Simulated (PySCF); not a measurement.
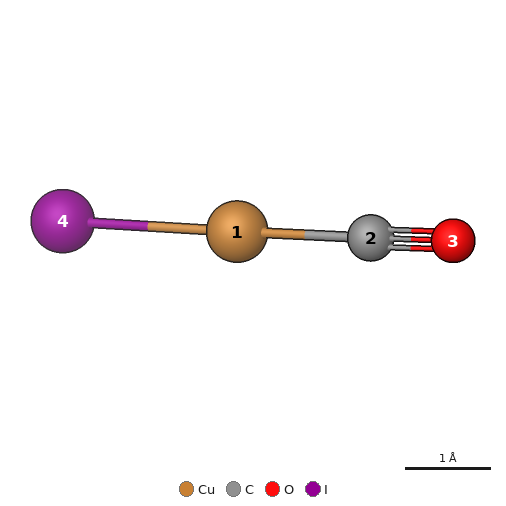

Numbered structure. The species is neutral and a spin singlet. The geometry was computed by an optimisation with PBE0-D3(BJ)/def2-SVP. No frequency run is at hand to confirm it as a minimum.

Give these bond angles: C2–Cu1–I4, Cu1–C2–O3.

```
    angle  degrees
C2–Cu1–I4    179.4
Cu1–C2–O3    179.4
```

The PBE0-D3(BJ)/def2-SVP geometry optimisation behind this (4 atoms in its input) took 19 s on one thread (processor not recorded).
